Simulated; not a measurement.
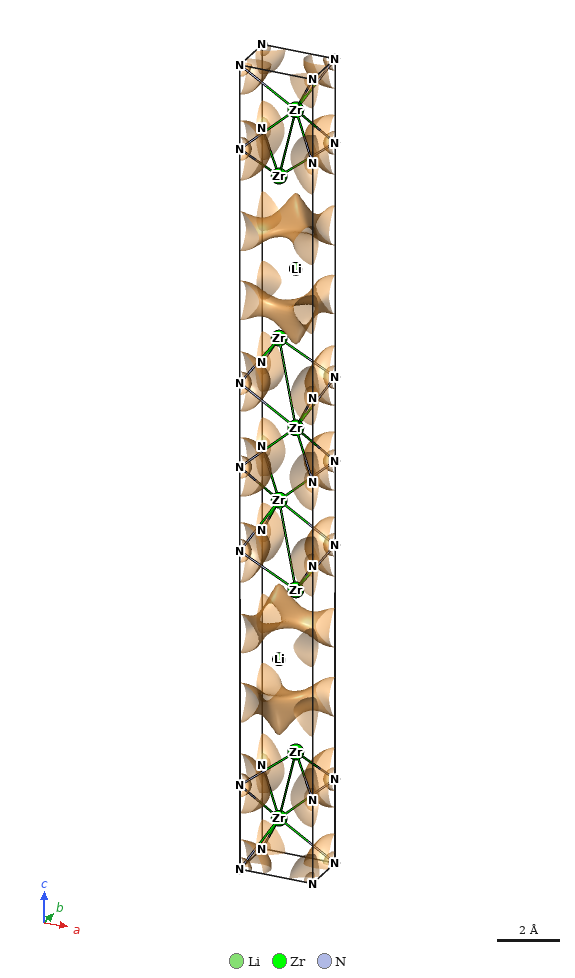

The picture shows: LiZr4N3. Isosurface of the ELF at 0.6 (orange), seen slightly off an axis. Only the valence region is drawn (cores and ρ < 0.01 e/Å³ removed). Sticks mark near contacts.

Space group P6₃/mmc; a generated structure, not necessarily the stable one.

These are results of an electronic-structure code, DFT PBE, scalar-relativistic, plane waves, PAW, not measurements.

Core electrons are frozen (PAW), and the valence fields are smoothed inside the atomic spheres.

Question: Identify the bonds, lone pairs and shells in this picture.

Answer: At this value the surface marks out six regions wrapped around N (the valence shell of each) and sheets that run through the cell in two directions, counted in one cell of 16 atoms. Any copies at cell faces, edges or corners count once.

Values along some short contacts:
Zr–N (2.21 Å): the ELF peaks at about 0.80 in the valence shell of N, 0.6 Å from its nucleus, and drops to about 0.20 between the two atoms: no shared electron pair shows on this line. Zr–Zr (3.19 Å): the ELF is about 0.10 at the midpoint: no localised pair shows between them.

Run time: the PBE cell relaxation behind this (16 atoms in its input) took 2.8 min of wall time on one thread of Intel Xeon 6975P-C (Granite Rapids), with a peak memory of 0.94 GiB. The host was shared with other jobs. The program was a development build.
